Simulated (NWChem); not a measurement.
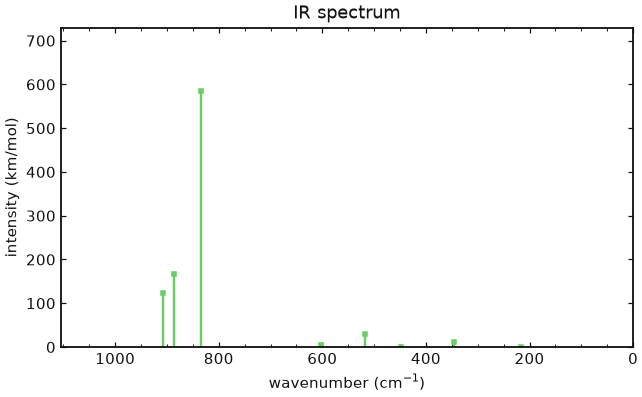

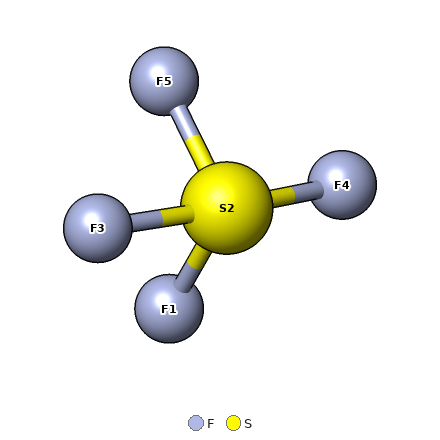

Infrared spectrum of SF₄, SMILES FS(F)(F)F. Unscaled harmonic wavenumbers and double-harmonic intensities, PBE0/def2-SVP (dispersion D3(BJ)) in NWChem, at a geometry relaxed at this level, isolated molecule. Modes within 2 cm⁻¹ of each other count as one line, with their intensities summed.

Which lines are the most intense?

Answer. 835.0 cm⁻¹ (583.9 km/mol), 886.5 cm⁻¹ (167.2 km/mol) and 907.8 cm⁻¹ (123.7 km/mol).

List the modes.

Answer.
```tsv
cm⁻¹	km/mol
217.3	0.5
346.3	12.1
448.5	0.0
517.4 (×2)	30.8
602.2	3.6
835.0	583.9
886.5	167.2
907.8	123.7
```

Caveats: double-zeta basis.

The NWChem run behind this (5 atoms in its input) took 63 s of wall time on one thread of AMD EPYC 7R32 (Zen 2). Command: `nwchem f4s.nw > f4s.out`. The host was shared, so the time is rough.
